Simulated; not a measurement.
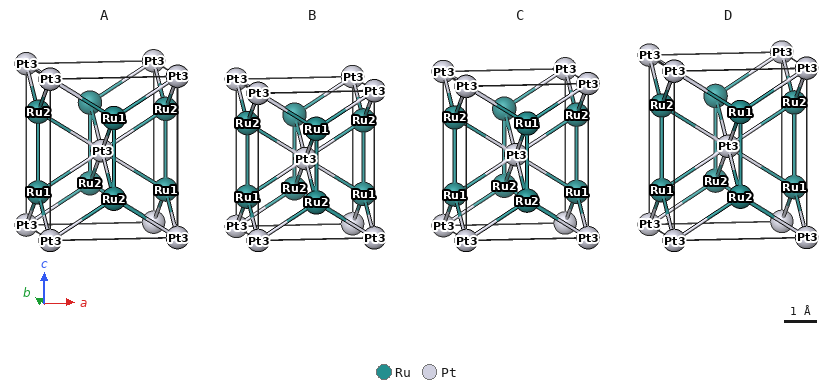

4 geometries from one relaxation of solid Ru2Pt (a generated structure, set up in I4/mmm) (coarse preliminary run), in shuffled order. The picture is a ball-and-stick view of the conventional cell (2 times the calculation's cell), seen slightly off an axis. Lengths and directions refer to the drawn axes.

These are results of DFT PBE, scalar-relativistic, plane waves, PAW, not measurements. (plane-wave cutoff 420 eV; k-point mesh 6 × 6 × 6; occupations gaussian; smearing width 0.1 eV; no spin polarisation; cell and atoms relaxed; force threshold 0.04 eV/Å; at most 70 steps)

### Order the frames from highest to lowest energy.

B, C, A, D. They are steps 0, 1, 2, 9, at +2724 meV per atom, +997 meV per atom, +221 meV per atom relative to the last. No atom moves by more than 0.005 Å relative to the cell. The volume changes by +49.6 %, with a = b 3.810 → 4.344 Å (+14.0 %), c 4.778 → 5.497 Å (+15.0 %). Among the contacts that change: Ru1–Ru2 2.694 → 3.072 Å, Ru1–Ru2 (another image) 2.389 → 2.748 Å, Ru1–Pt3 2.249 → 2.570 Å. The space group stays I4/mmm (No. 139). After 7 accepted moves (9 points after the start) the energy has fallen by 2724 meV per atom. All forces vanish by symmetry, so only the cell relaxes. Pressure: 222.88 GPa at the start and 0.01 GPa at the end. At 2 points the geometry stayed and the basis and grid were re-selected for the new cell (energy shift of 39.9 meV per atom at most each time). The run took 18 s on 1 thread of Intel(R) Xeon(R) Platinum 8488C (Sapphire Rapids), on a shared host, peak memory 0.42 GiB.
